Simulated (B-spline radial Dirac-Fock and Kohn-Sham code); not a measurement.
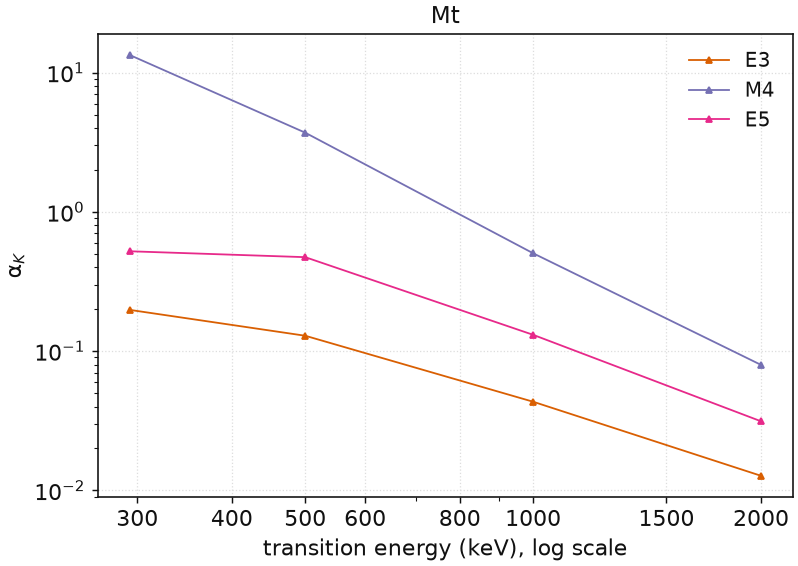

K-shell internal conversion coefficients against transition energy, at the marked points and joined by straight lines (also across edges). It refers to meitnerium (Z = 109). Method: a Dirac–Hartree–Slater potential of the neutral atom, no hole, surface-current nucleus (computed with a radial B-spline solver).

What can be read from it?

E3 goes from 0.198 at 293 keV to 0.0127 at 2000 keV; M4 goes from 13.4 at 293 keV to 0.0796 at 2000 keV; E5 goes from 0.522 at 293 keV to 0.0313 at 2000 keV.
